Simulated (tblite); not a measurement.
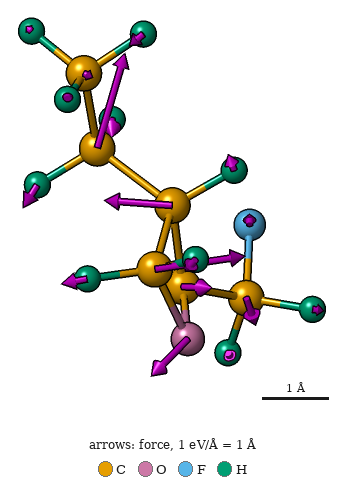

Starting geometry of C$_{6}$H$_{10}$FO (multiplicity 2) with the computed forces as purple arrows. The picture is a ball-and-stick view, seen from a free direction.

The calculation used GFN2-xTB geometry optimisation, gas phase (tblite). 

What follows when this structure is relaxed?

It isn't relaxed: the largest force vector, on a C atom, is 1.53 eV/Å. The final displacements have little in common with the starting forces (cosine between the two patterns 0.02). The energy falls by 0.255 eV in 154 geometry steps. The F atom moves most after the best rigid fit: 1.53 Å. By element the largest moves are F 1.53 Å, H 1.26 Å, C 0.61 Å, O 0.10 Å. Among the contacts that change: C–F 1.364 → 1.415 Å, C–C 1.513 → 1.530 Å, C–H 1.107 → 1.091 Å, C–H 1.077 → 1.091 Å. Among the angles between lasting bonds that change: C–C–C 124.6° → 134.8°, O–C–C 119.8° → 124.2°, C–C–H 113.6° → 109.4°.

Time and hardware: the GFN2-xTB geometry optimisation behind this (18 atoms in its input) needed 0.78 s on one thread of Arm Neoverse V2, with a peak memory of 0.18 GiB. The host was shared with other jobs, which can slow a run.
